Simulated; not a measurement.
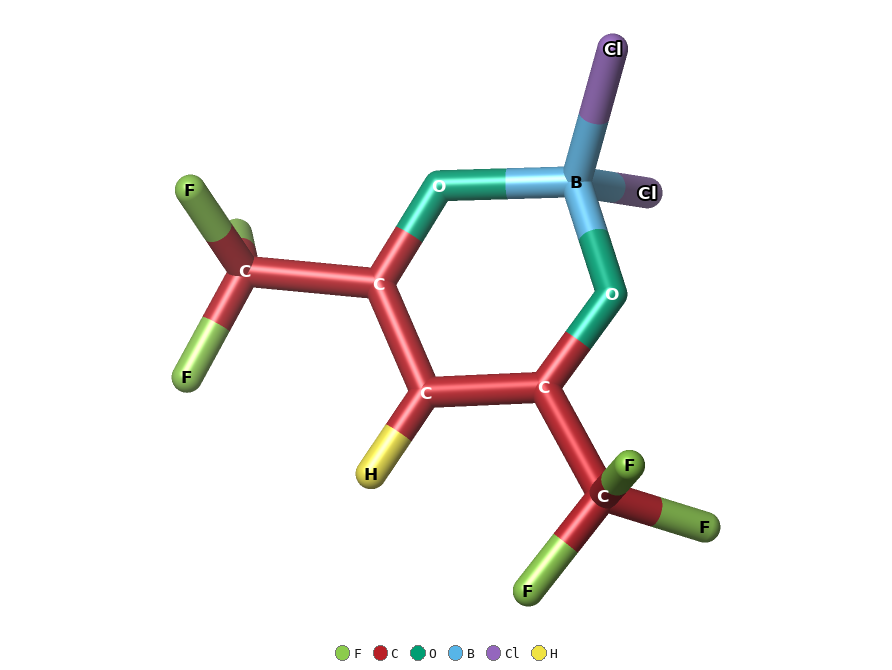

The picture shows the input geometry.

Input file:

```yaml
crystal:
  periodic: [false, false, false]
  atoms:
    - {symbol: F, position_ang: [-2.746550, 2.078870, -0.181802]}
    - {symbol: C, position_ang: [-1.437231, 2.230989, -0.045392]}
    - {symbol: F, position_ang: [-1.190539, 2.730603, 1.162363]}
    - {symbol: F, position_ang: [-1.005792, 3.092972, -0.956897]}
    - {symbol: C, position_ang: [-0.734309, 0.885541, -0.230639]}
    - {symbol: C, position_ang: [0.084511, 0.352255, 0.747060]}
    - {symbol: C, position_ang: [0.783220, -0.784149, 0.384801]}
    - {symbol: C, position_ang: [1.855768, -1.391753, 1.289867]}
    - {symbol: F, position_ang: [1.943467, -0.720499, 2.434772]}
    - {symbol: F, position_ang: [1.556415, -2.653928, 1.560400]}
    - {symbol: F, position_ang: [3.034134, -1.348635, 0.681940]}
    - {symbol: O, position_ang: [0.639494, -1.396369, -0.714004]}
    - {symbol: B, position_ang: [-0.466513, -1.046312, -1.689153]}
    - {symbol: Cl, position_ang: [-1.840906, -2.184199, -1.387414]}
    - {symbol: Cl, position_ang: [0.212627, -1.041189, -3.349067]}
    - {symbol: O, position_ang: [-0.948942, 0.351574, -1.358364]}
    - {symbol: H, position_ang: [0.242048, 0.843929, 1.691628]}
basis:
  gaussian: {orbitals: def2-SVP}
hamiltonian: {xc: {name: BLYP}, dispersion: d4}
md: {timestep: 1 fs, n_steps: 20, ensemble: nve, temperature: 300, initial_velocities: maxwell_boltzmann, seed: 51}
```

Command:

```sh
dft run in.yaml --threads 11 --pin off --events-out ev --progress --plain --max-ram 110592MiB --backend cuda --devices 0, --max-vram 75GiB
```

Result (its end):

```
mean field -51289.38091766 eV, -1884.8499835330 hartree, gradient 1.9e-5 eV, S^2 0.000000; 1 other end points of the search recorded, 0 dependent functions left out
the calculation of the forces begins
reference -51289.38127816 eV, -1884.8499967813 hartree; 70, 70 occupied and 167, 167 virtual orbitals, 2566 factors
md step    20: t =    20.00 fs  T =   223.0 K  F+E_penalty+E_count = -51290.75792323 eV  E_kin = 0.432340 eV  conserved = -51290.32558294 eV  (35 SCF iters, 3 dispersion substeps)
Total energy: -51290.75828374 eV, -1884.9006008027 hartree
Atom 0 at    -2.801818     2.144388    -0.176329 Å, force     1.327073     0.454890     0.025348 eV/Å
Atom 1 at    -1.421864     2.277917    -0.054398 Å, force    -1.154618     0.306742    -0.152311 eV/Å
Atom 2 at    -1.132451     2.595976     1.239498 Å, force    -0.394944     0.829424    -0.524389 eV/Å
Atom 3 at    -0.982895     3.273305    -0.906045 Å, force    -0.448916    -1.112143     0.971990 eV/Å
Atom 4 at    -0.789342     0.914294    -0.301527 Å, force     0.451880     0.078105     0.860712 eV/Å
Atom 5 at     0.026794     0.399840     0.744798 Å, force     0.291917    -1.236954    -1.508150 eV/Å
Atom 6 at     0.760616    -0.762100     0.396182 Å, force     0.265490     0.217100     0.633905 eV/Å
Atom 7 at     1.849932    -1.398104     1.307000 Å, force    -0.148650     0.600338    -0.225117 eV/Å
Atom 8 at     1.959090    -0.686705     2.470468 Å, force     0.149171    -0.417436    -0.429949 eV/Å
Atom 9 at     1.541257    -2.682537     1.595520 Å, force     0.218472     0.402757    -0.053221 eV/Å
Atom 10 at     3.031393    -1.348325     0.619272 Å, force    -0.432675    -0.156543     0.649482 eV/Å
Atom 11 at     0.683884    -1.367519    -0.735409 Å, force    -0.470001     0.144753    -0.139204 eV/Å
Atom 12 at    -0.447122    -1.056797    -1.716311 Å, force    -0.236399    -0.169446     0.172153 eV/Å
Atom 13 at    -1.800965    -2.202736    -1.394477 Å, force    -0.531337    -0.630873     0.254244 eV/Å
Atom 14 at     0.231791    -1.131276    -3.360525 Å, force     0.305440     0.285035    -0.675826 eV/Å
Atom 15 at    -1.067020     0.324154    -1.405204 Å, force     0.767631     0.199680    -0.183585 eV/Å
Atom 16 at     0.182492     0.898094     1.687620 Å, force     0.040467     0.204572     0.323920 eV/Å
Dipole moment:     0.199935     0.434231     0.659904 e Å
```

Self-consistency was reached.

Timing: the run behind this (17 atoms in its input) needed 14 s (wall time) on one NVIDIA H100 GPU, with 11 threads of AMD EPYC 7R13. The host was shared, so the time is rough. The program was a development build.
